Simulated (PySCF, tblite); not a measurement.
# C2H3Br: fragmentation of the cation, part 3 of 4

tblite 0.8.0 and PySCF 2.14.0. Atoms count from 0. The steps go on from the part before.

## 23. Optimising the geometry with GFN2-xTB

This step treats C₂H₂, `C#C`.

The job: settings as JSON, then the geometry in Å.

```
{"job": {"kind": "relax", "xc": "GFN2-xTB", "basis": "xTB"}, "charge": 0, "multiplicity": 1}
C     -0.720400    -0.180700     0.017500
C      0.490000     0.316000    -0.034000
H     -1.561000     0.508500     0.128400
H      0.734500     1.386200     0.037600
```

Standard output:

```text
step      E/eV     max force
  0    -138.82452    6.063
  1    -139.03284    9.688
  2    -139.54882    2.288
  3    -139.82058    2.645
  4    -140.79744    1.994
  5    -141.34211    3.464
  6    -141.42861    1.953
  7    -141.53663    1.353
  8    -141.63182    1.186
  9    -141.67723    0.954
 10    -141.68027    0.518
 11    -141.68333    0.040
 12    -141.68337    0.023
 13    -141.68339    0.022
 14    -141.68346    0.030
 15    -141.68348    0.017
 16    -141.68348    0.003
```

Relaxation path:

| step | energy from step 0 (eV) | largest force (eV/Å) |
| --- | --- | --- |
| 0 | 0.0000 | 6.0628 |
| 1 | -0.2083 | 9.6879 |
| 2 | -0.7243 | 2.2885 |
| 3 | -0.9961 | 2.6448 |
| 4 | -1.9729 | 1.9938 |
| 5 | -2.5176 | 3.4636 |
| 6 | -2.6041 | 1.9534 |
| 7 | -2.7121 | 1.3533 |
| 8 | -2.8073 | 1.1864 |
| 9 | -2.8527 | 0.9544 |
| 10 | -2.8558 | 0.5177 |
| 11 | -2.8588 | 0.0403 |
| 12 | -2.8588 | 0.0235 |
| 13 | -2.8589 | 0.0216 |
| 14 | -2.8589 | 0.0300 |
| 15 | -2.8590 | 0.0170 |
| 16 | -2.8590 | 0.0032 |

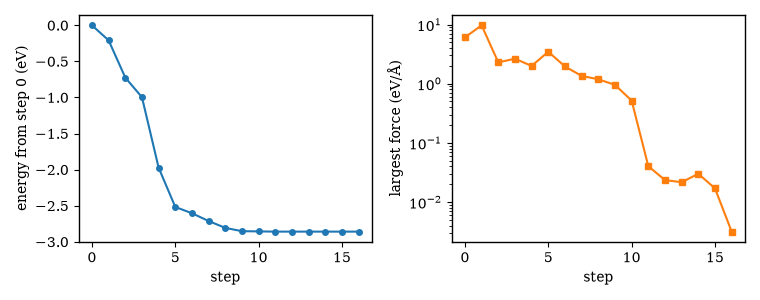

Energy and force, step by step.

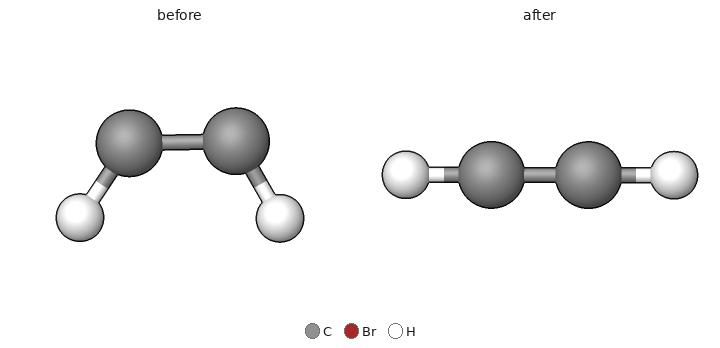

The geometry before (left) and after (right).

Distances of close pairs at the start and the end, largest changes first:

| bond | before (Å) | after (Å) | change (Å) |
| --- | --- | --- | --- |
| C0–C1 | 1.309 | 1.194 | -0.116 |
| C1–H3 | 1.100 | 1.050 | -0.050 |
| C0–H2 | 1.093 | 1.050 | -0.043 |

The next job starts from the end point, and lists it.

## 24. Infrared spectrum with GFN2-xTB

The job: settings as JSON, then the geometry in Å.

```
{"job": {"kind": "ir", "xc": "GFN2-xTB", "basis": "xTB"}, "charge": 0, "multiplicity": 1}
C     -0.820891     0.293280     0.059620
C      0.292419     0.721781     0.015144
H     -1.799975    -0.083441     0.098732
H      1.271527     1.098327    -0.023987
```

Standard output:

```text
mode    cm-1     km/mol
  1     492.6      0.00
  2     492.9      0.00
  3     849.2     36.90
  4     849.4     36.89
  5    2156.3      0.00
  6    3351.5      1.00
  7    3427.8      0.00
ZPE 69.502  H(298)-E 79.727  G(298)-E 19.512 kJ/mol  S 201.96 J/(mol K)
```

The strongest bands and the atoms that carry them (share of the mass-weighted mode):

| cm⁻¹ | km/mol | atoms |
| --- | --- | --- |
| 849 | 36.9 | H2 46 %, H3 46 % |
| 849 | 36.9 | H2 46 %, H3 46 % |
| 3352 | 1.0 | H2 46 %, H3 46 % |

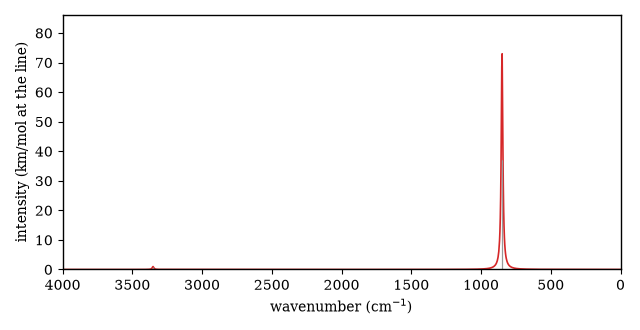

The infrared spectrum from these modes, unscaled. Lines are broadened to a width of 14 cm⁻¹ (Lorentzian).

## 25. Geometry optimisation at PBE0-D3(BJ)/def2-SVP

This step treats C₂H₂, `C#C`.

The job: settings as JSON, then the geometry in Å.

```
{"job": {"xc": "PBE0", "basis": "def2-SVP", "d3": "d3bj", "grid": 1, "kind": "geom"}, "charge": 0, "multiplicity": 1}
C     -0.820891     0.293280     0.059620
C      0.292419     0.721781     0.015144
H     -1.799975    -0.083441     0.098732
H      1.271527     1.098327    -0.023987
```

Standard output:

```text
step   0  E = -77.16817231  max force = 0.019564
step   1  E = -77.16957900  max force = 0.003996
step   2  E = -77.16958962  max force = 0.000066
optimisation converged
```

Wall time 0.82 s (1 thread of Arm Neoverse V1, shared host).

The steps of the relaxation:

| step | energy from step 0 (eV) | largest force component (eV/Å) |
| --- | --- | --- |
| 0 | 0.0000 | 1.0060 |
| 1 | -0.0383 | 0.2055 |
| 2 | -0.0386 | 0.0034 |

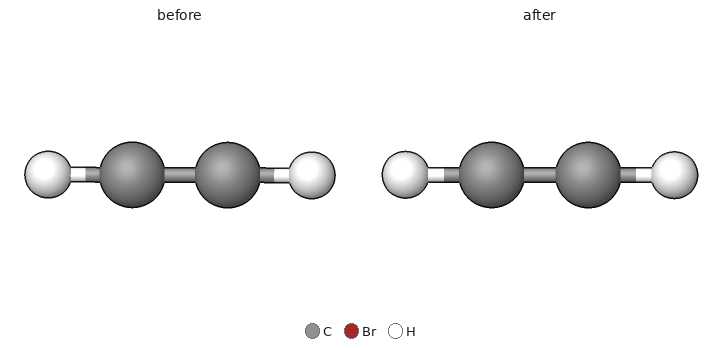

The geometry before (left) and after (right).

Close pairs (by a distance rule), those that changed most:

| bond | before (Å) | after (Å) | change (Å) |
| --- | --- | --- | --- |
| C1–H3 | 1.050 | 1.075 | +0.025 |
| C0–H2 | 1.050 | 1.075 | +0.025 |
| C0–C1 | 1.194 | 1.209 | +0.015 |

The end geometry stands in the next job.

| at the end point | value |
| --- | --- |
| point group (found at 0.08 Å tolerance) | Dinfh |
| rotational constants (GHz, main isotopes) | 34.978, 34.978 |
| dipole moment (D) | 0.00 |

## 26. Harmonic vibrations (C2H2, C#C): PBE0-D3(BJ)/def2-SVP

The job: settings as JSON, then the geometry in Å.

```
{"job": {"xc": "PBE0", "basis": "def2-SVP", "d3": "d3bj", "grid": 2, "kind": "hessian"}, "charge": 0, "multiplicity": 1}
C     -0.828064     0.291167     0.058936
C      0.299600     0.723820     0.015825
H     -1.830941    -0.094069     0.098058
H      1.302486     1.109032    -0.023300
```

Standard output:

```text
coarse grid: 3416 points
cycle   1  E = -77.1365158127  dE =  8.293e-02  |g| = 2.698e-01  |ddm| = 2.132e+00
cycle   2  E = -77.1439910348  dE = -7.475e-03  |g| = 2.087e-01  |ddm| = 5.710e-01
cycle   3  E = -77.1562507075  dE = -1.226e-02  |g| = 1.000e-02  |ddm| = 2.032e-01
cycle   4  E = -77.1562823713  dE = -3.166e-05  |g| = 1.307e-03  |ddm| = 1.379e-02
cycle   5  E = -77.1562828520  dE = -4.808e-07  |g| = 4.107e-05  |ddm| = 2.056e-03
final grid: 33160 points
cycle   6  E = -77.1695919230  dE = -7.615e-06  |g| = 2.685e-03  |ddm| = 1.034e-02
cycle   7  E = -77.1695927102  dE = -7.872e-07  |g| = 2.225e-03  |ddm| = 4.980e-03
cycle   8  E = -77.1695941697  dE = -1.459e-06  |g| = 4.956e-05  |ddm| = 2.156e-03
cycle   9  E = -77.1695941702  dE = -4.972e-10  |g| = 5.716e-06  |ddm| = 6.331e-05
cycle  10  E = -77.1695941702  dE = -1.336e-12  |g| = 4.707e-06  |ddm| = 7.321e-06
converged SCF energy = -77.1695941702

mode    cm-1
  1     694.1
  2     694.1
  3     780.5
  4     780.5
  5    2084.9
  6    3431.8
  7    3534.7
ZPE 71.779  H(298)-E 81.503  G(298)-E 21.988 kJ/mol  S 199.61 J/(mol K)
```

Run time: 3.7 s. Hardware: 1 thread of Arm Neoverse V1, shared host.

Zero-point energy 71.78 kJ/mol (xTB gave 69.50).

## 27. Single point (C2H2, C#C): wB97X-D3(BJ)/def2-TZVP

Geometry: PBE0-D3(BJ)/def2-SVP.

The job: settings as JSON, then the geometry in Å.

```
{"job": {"kind": "sp", "xc": "wB97X", "basis": "def2-TZVP", "d3": "d3bj", "grid": 2}, "charge": 0, "multiplicity": 1}
C     -0.828064     0.291167     0.058936
C      0.299600     0.723820     0.015825
H     -1.830941    -0.094069     0.098058
H      1.302486     1.109032    -0.023300
```

Standard output:

```text
coarse grid: 3416 points
cycle   1  E = -77.3826627796  dE =  8.348e-02  |g| = 2.287e-01  |ddm| = 1.614e+00
cycle   2  E = -77.3946865234  dE = -1.202e-02  |g| = 1.015e-01  |ddm| = 2.317e-01
cycle   3  E = -77.3971173297  dE = -2.431e-03  |g| = 1.630e-02  |ddm| = 9.820e-02
cycle   4  E = -77.3972015490  dE = -8.422e-05  |g| = 2.288e-03  |ddm| = 4.683e-02
cycle   5  E = -77.3972038508  dE = -2.302e-06  |g| = 2.390e-04  |ddm| = 1.063e-02
final grid: 33160 points
cycle   6  E = -77.3919134239  dE = -1.179e-05  |g| = 1.013e-03  |ddm| = 2.880e-02
cycle   7  E = -77.3919136268  dE = -2.029e-07  |g| = 3.617e-04  |ddm| = 1.355e-03
cycle   8  E = -77.3919136541  dE = -2.722e-08  |g| = 9.850e-05  |ddm| = 4.422e-04
cycle   9  E = -77.3919136569  dE = -2.848e-09  |g| = 9.794e-06  |ddm| = 1.392e-04
converged SCF energy = -77.3919136569
```

Wall time 0.56 s (1 thread of Arm Neoverse V1, shared host).

## 28. Single point (HBr+ (doublet), [BrH+]): wB97X-D3(BJ)/def2-TZVP

Geometry: PBE0-D3(BJ)/def2-SVP.

The job: settings as JSON, then the geometry in Å.

```
{"job": {"kind": "sp", "xc": "wB97X", "basis": "def2-TZVP", "d3": "d3bj", "grid": 2}, "charge": 1, "multiplicity": 2}
Br     2.050217    -0.778331    -0.165292
H      2.081499    -0.916208     1.284737
```

Standard output:

```text
coarse grid: 9808 points
cycle   1  E = -2574.1901999282  dE = -6.786e-01  |g| = 3.439e-01  |ddm| = 8.928e-01
cycle   2  E = -2574.2307768355  dE = -4.058e-02  |g| = 2.418e-01  |ddm| = 4.311e-01
cycle   3  E = -2574.2389531883  dE = -8.176e-03  |g| = 1.937e-02  |ddm| = 1.167e-01
cycle   4  E = -2574.2391732819  dE = -2.201e-04  |g| = 4.867e-03  |ddm| = 3.146e-02
cycle   5  E = -2574.2391929471  dE = -1.967e-05  |g| = 1.412e-03  |ddm| = 7.766e-03
cycle   6  E = -2574.2391945806  dE = -1.634e-06  |g| = 4.085e-04  |ddm| = 1.821e-03
final grid: 18448 points
cycle   7  E = -2574.2391900639  dE = -1.734e-07  |g| = 2.383e-04  |ddm| = 5.592e-04
cycle   8  E = -2574.2391901084  dE = -4.451e-08  |g| = 1.548e-04  |ddm| = 2.770e-04
cycle   9  E = -2574.2391901199  dE = -1.149e-08  |g| = 6.008e-05  |ddm| = 1.032e-04
cycle  10  E = -2574.2391901287  dE = -8.789e-09  |g| = 1.600e-05  |ddm| = 1.595e-04
converged SCF energy = -2574.2391901287
```

Wall time 0.8 s (1 thread of Arm Neoverse V1, shared host).

## 29. Relaxing the molecule with GFN2-xTB

This step treats C2H2+ (doublet), labelled `[CH]=[CH+]` (the label fixes atoms and charge, not where charge and spin sit).

The job: settings as JSON, then the geometry in Å.

```
{"job": {"kind": "relax", "xc": "GFN2-xTB", "basis": "xTB"}, "charge": 1, "multiplicity": 2}
C     -0.720400    -0.180700     0.017500
C      0.490000     0.316000    -0.034000
H     -1.561000     0.508500     0.128400
H      0.734500     1.386200     0.037600
```

Standard output:

```text
step      E/eV     max force
  0    -123.51034    6.437
  1    -123.39216   11.863
  2    -123.89929    2.041
  3    -123.98552    1.338
  4    -124.29862    4.213
  5    -124.55490    5.886
  6    -124.76945    4.067
  7    -124.86276    0.364
  8    -124.87309    0.282
  9    -124.87907    0.295
 10    -124.88328    0.227
 11    -124.88470    0.067
 12    -124.88477    0.008
```

Relaxation path: (the energy doesn't fall at every step)

| step | energy from step 0 (eV) | largest force (eV/Å) |
| --- | --- | --- |
| 0 | 0.0000 | 6.4372 |
| 1 | 0.1182 | 11.8629 |
| 2 | -0.3889 | 2.0414 |
| 3 | -0.4752 | 1.3379 |
| 4 | -0.7883 | 4.2131 |
| 5 | -1.0446 | 5.8862 |
| 6 | -1.2591 | 4.0669 |
| 7 | -1.3524 | 0.3639 |
| 8 | -1.3628 | 0.2818 |
| 9 | -1.3687 | 0.2954 |
| 10 | -1.3729 | 0.2267 |
| 11 | -1.3744 | 0.0671 |
| 12 | -1.3744 | 0.0081 |

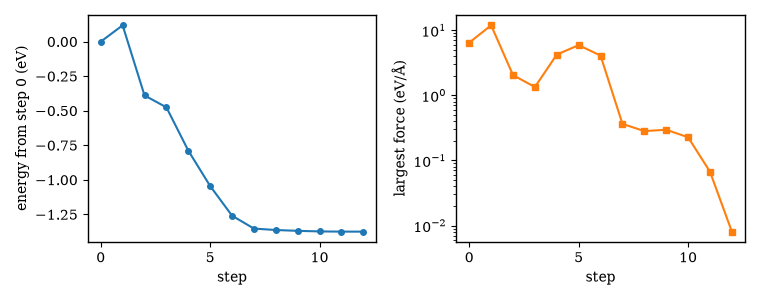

Energy and largest force along the relaxation.

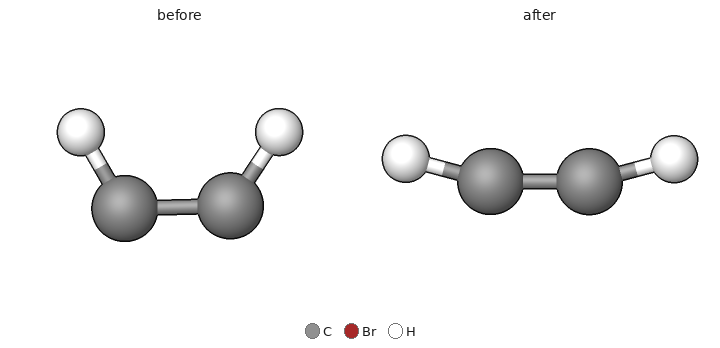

Before and after, at one scale.

Close pairs (by a distance rule), those that changed most:

| bond | before (Å) | after (Å) | change (Å) |
| --- | --- | --- | --- |
| C0–C1 | 1.309 | 1.224 | -0.085 |
| C1–H3 | 1.100 | 1.088 | -0.012 |
| C0–H2 | 1.093 | 1.088 | -0.004 |

The next job starts from the end point, and lists it.

## 30. Harmonic vibrations with GFN2-xTB

The job: settings as JSON, then the geometry in Å.

```
{"job": {"kind": "ir", "xc": "GFN2-xTB", "basis": "xTB"}, "charge": 1, "multiplicity": 2}
C     -0.787038     0.160166     0.046062
C      0.356794     0.593189     0.001032
H     -1.867560     0.048691     0.114210
H      1.240885     1.227901    -0.011794
```

Standard output:

```text
mode    cm-1     km/mol
  1     497.8     98.85
  2     583.4      0.00
  3     605.4      0.00
  4    1855.0     11.16
  5    2891.0    997.54
  6    2944.4     11.31
ZPE 56.087  H(298)-E 67.456  G(298)-E 0.444 kJ/mol  S 224.76 J/(mol K)
```

The strongest bands and the atoms that carry them (share of the mass-weighted mode):

| cm⁻¹ | km/mol | atoms |
| --- | --- | --- |
| 498 | 98.8 | H3 46 %, H2 46 % |
| 1855 | 11.2 | C1 43 %, C0 43 % |
| 2891 | 997.5 | H3 46 %, H2 46 % |
| 2944 | 11.3 | H2 43 %, H3 43 % |

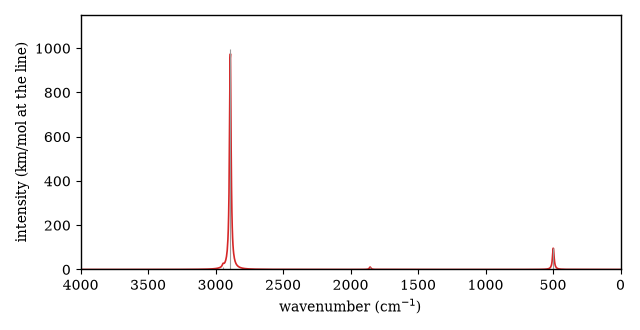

The infrared spectrum from these modes, unscaled. Lines are broadened to a width of 14 cm⁻¹ (Lorentzian).

## 31. Geometry optimisation at PBE0-D3(BJ)/def2-SVP

This step treats C₂H₂+ (doublet), labelled `[CH]=[CH+]` (the label fixes atoms and charge, not where charge and spin sit).

The job: settings as JSON, then the geometry in Å.

```
{"job": {"xc": "PBE0", "basis": "def2-SVP", "d3": "d3bj", "grid": 1, "kind": "geom"}, "charge": 1, "multiplicity": 2}
C     -0.787038     0.160166     0.046062
C      0.356794     0.593189     0.001032
H     -1.867560     0.048691     0.114210
H      1.240885     1.227901    -0.011794
```

Standard output:

```text
step   0  E = -76.75223062  max force = 0.053208
step   1  E = -76.75343928  max force = 0.064780
step   2  E = -76.75668847  max force = 0.023083
step   3  E = -76.75821825  max force = 0.004175
step   4  E = -76.75907423  max force = 0.000959
step   5  E = -76.75912210  max force = 0.000105
step   6  E = -76.75911616  max force = 0.000376
step   7  E = -76.75912011  max force = 0.000239
optimisation converged
```

It took 3.3 s on 1 thread of Arm Neoverse V1, shared host.

The steps of the relaxation:

| step | energy from step 0 (eV) | largest force component (eV/Å) |
| --- | --- | --- |
| 0 | 0.0000 | 2.7361 |
| 1 | -0.0329 | 3.3311 |
| 2 | -0.1213 | 1.1870 |
| 3 | -0.1629 | 0.2147 |
| 4 | -0.1862 | 0.0493 |
| 5 | -0.1875 | 0.0054 |
| 6 | -0.1874 | 0.0193 |
| 7 | -0.1875 | 0.0123 |

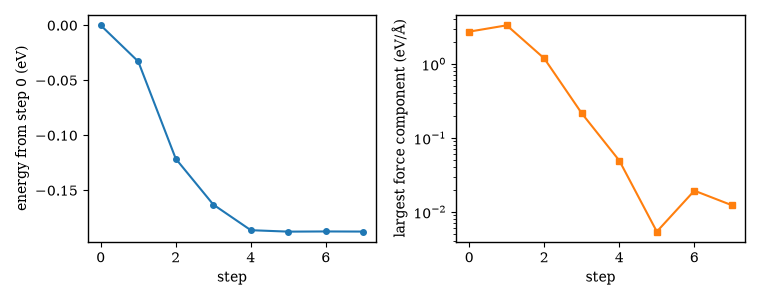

Energy and largest force along the relaxation.

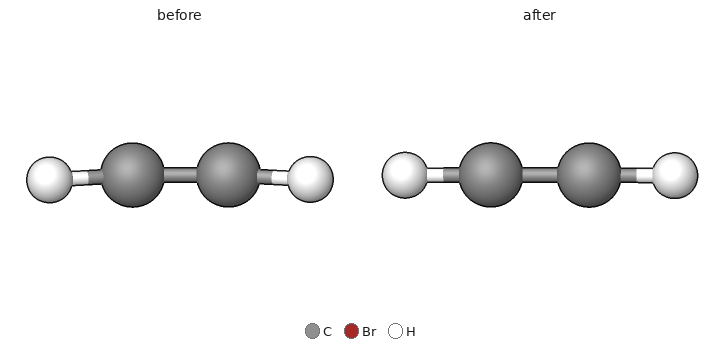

The geometry before (left) and after (right).

Close pairs (by a distance rule), those that changed most:

| bond | before (Å) | after (Å) | change (Å) |
| --- | --- | --- | --- |
| C0–C1 | 1.224 | 1.254 | +0.030 |
| C1–H3 | 1.088 | 1.093 | +0.005 |
| C0–H2 | 1.088 | 1.093 | +0.005 |

The end geometry stands in the next job.

| at the end point | value |
| --- | --- |
| point group (found at 0.08 Å tolerance) | Dinfh |
| rotational constants (GHz, main isotopes) | 32.807, 32.807 |
| ⟨S²⟩ | 0.752 |

## 32. Harmonic vibrations (C₂H₂+ (doublet), [CH]=[CH+]): PBE0-D3(BJ)/def2-SVP

The job: settings as JSON, then the geometry in Å.

```
{"job": {"xc": "PBE0", "basis": "def2-SVP", "d3": "d3bj", "grid": 2, "kind": "hessian"}, "charge": 1, "multiplicity": 2}
C     -0.841243     0.284034     0.063717
C      0.331263     0.727390     0.020705
H     -1.863725    -0.101462     0.096127
H      1.352510     1.115174    -0.022750
```

Standard output:

```text
coarse grid: 3416 points
cycle   1  E = -76.7280732568  dE =  4.122e-01  |g| = 1.532e-01  |ddm| = 1.451e+00
cycle   2  E = -76.7423669229  dE = -1.429e-02  |g| = 7.660e-02  |ddm| = 2.945e-01
cycle   3  E = -76.7459780705  dE = -3.611e-03  |g| = 1.100e-02  |ddm| = 1.013e-01
cycle   4  E = -76.7460530391  dE = -7.497e-05  |g| = 1.833e-03  |ddm| = 1.242e-02
cycle   5  E = -76.7460561309  dE = -3.092e-06  |g| = 4.585e-04  |ddm| = 3.272e-03
final grid: 33160 points
cycle   6  E = -76.7591246610  dE = -6.833e-06  |g| = 1.202e-03  |ddm| = 6.086e-03
cycle   7  E = -76.7591252471  dE = -5.861e-07  |g| = 7.773e-04  |ddm| = 2.245e-03
cycle   8  E = -76.7591256034  dE = -3.563e-07  |g| = 1.569e-04  |ddm| = 8.474e-04
cycle   9  E = -76.7591256131  dE = -9.713e-09  |g| = 9.002e-05  |ddm| = 1.861e-04
cycle  10  E = -76.7591256179  dE = -4.817e-09  |g| = 1.051e-05  |ddm| = 7.974e-05
cycle  11  E = -76.7591256181  dE = -1.389e-10  |g| = 1.328e-06  |ddm| = 2.250e-05
cycle  12  E = -76.7591256181  dE = -2.601e-12  |g| = 8.062e-08  |ddm| = 3.507e-06
converged SCF energy = -76.7591256181

mode    cm-1
  1     670.0
  2     712.3
  3     757.2
  4     796.7
  5    1911.9
  6    3268.8
  7    3373.6
ZPE 68.728  H(298)-E 78.468  G(298)-E 15.335 kJ/mol  S 211.75 J/(mol K)
```

Run time: 7 s. Hardware: 1 thread of Arm Neoverse V1, shared host.

Zero-point energy 68.73 kJ/mol (xTB gave 56.09).

## 33. Relaxing the molecule with GFN2-xTB

This step treats HBr, `Br`.

The job: settings as JSON, then the geometry in Å.

```
{"job": {"kind": "relax", "xc": "GFN2-xTB", "basis": "xTB"}, "charge": 0, "multiplicity": 1}
Br     2.048300    -0.775100    -0.191600
H      2.083300    -0.919500     1.311100
```

Standard output:

```text
step      E/eV     max force
  0    -124.77230    1.524
  1    -124.82881    1.047
  2    -124.85524    0.688
  3    -124.86484    0.144
  4    -124.86536    0.016
  5    -124.86537    0.000
```

Relaxation path:

| step | energy from step 0 (eV) | largest force (eV/Å) |
| --- | --- | --- |
| 0 | 0.0000 | 1.5244 |
| 1 | -0.0565 | 1.0471 |
| 2 | -0.0829 | 0.6884 |
| 3 | -0.0925 | 0.1437 |
| 4 | -0.0931 | 0.0161 |
| 5 | -0.0931 | 0.0000 |

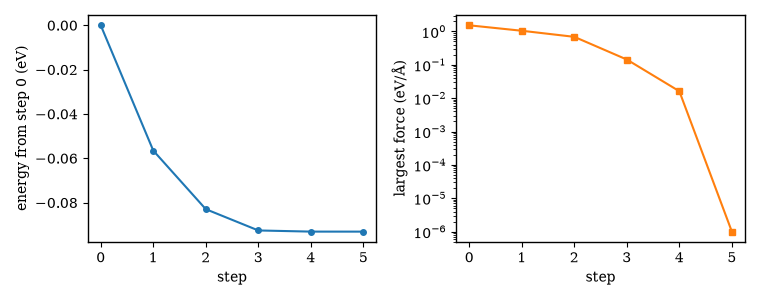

Energy and largest force along the relaxation.

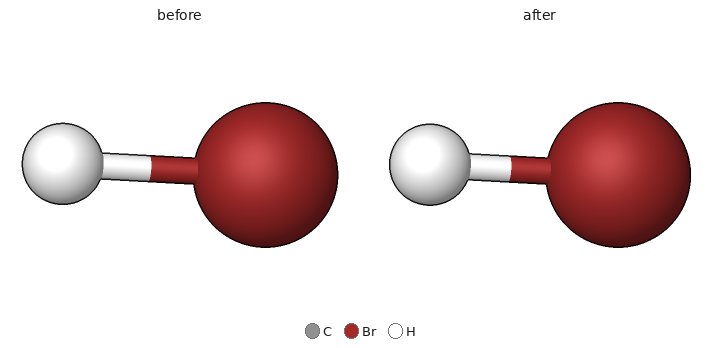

Before and after, at one scale.

The bond:

| bond | before (Å) | after (Å) | change (Å) |
| --- | --- | --- | --- |
| Br0–H1 | 1.510 | 1.402 | -0.108 |

The end geometry stands in the next job.

## 34. Vibrational analysis with GFN2-xTB

The job: settings as JSON, then the geometry in Å.

```
{"job": {"kind": "ir", "xc": "GFN2-xTB", "basis": "xTB"}, "charge": 0, "multiplicity": 1}
Br     2.049592    -0.780255    -0.137660
H      2.082002    -0.914294     1.257111
```

Standard output:

```text
mode    cm-1     km/mol
  1    2347.2    453.01
ZPE 14.039  H(298)-E 22.716  G(298)-E -36.391 kJ/mol  S 198.25 J/(mol K)
```

The strongest bands and the atoms that carry them (share of the mass-weighted mode):

| cm⁻¹ | km/mol | atoms |
| --- | --- | --- |
| 2347 | 453.0 | H1 99 % |

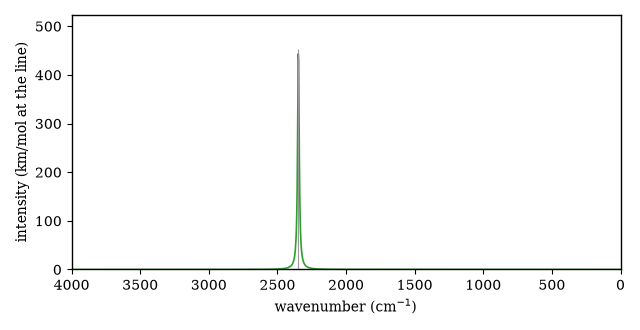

The infrared spectrum from these modes, unscaled. Lines are broadened to a width of 14 cm⁻¹ (Lorentzian).

(Continued in part 4 of 4.)
